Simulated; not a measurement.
**A family of molecules: the dipole moment**

One atom is swapped for its congeners: C3H9N (ethylmethylamine) `CCNC`; C2H9NSi `CCN[SiH3]`; C2H9GeN `CC[NH][GeH3]`. All are singlets with charge 0.

Shapes, held fixed at every level: PBE0-D4/def2-TZVP. Flexible molecules stand in one conformer, not always the lowest. Programs: an electronic-structure code. Values in D.

```tsv
level	C3H9N	C2H9NSi	C2H9GeN
PBE-D4/def2-TZVPP	0.82	1.30	0.83
r2SCAN-D4/def2-TZVPP	0.85	1.32	0.85
B3LYP-D4/def2-TZVPP	0.87	1.27	0.84
wB97M-V/def2-TZVPP	0.90	1.29	0.83
```

At wB97M-V/def2-TZVPP the dipole moment isn't monotonic: it is largest for Si and smallest for Ge (1.29 and 0.83 D). 2 of 4 levels show this order throughout; 2 agree on the largest and the smallest. Relativity is left out for Ge unless named. Magnitudes only: a dipole under 1 D may point either way.

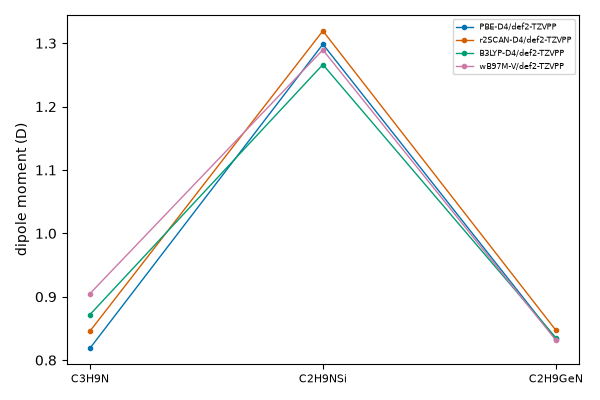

The trend along the series, level by level.

Timing: 12 timed runs behind this (inputs of 13 atoms) took 2.2 to 24 s of wall time each (median 9.5 s), on 2 to 4 threads of AMD EPYC or AMD EPYC 7R13 (where recorded). Some hosts were shared, so the times are rough. The program was a development build.
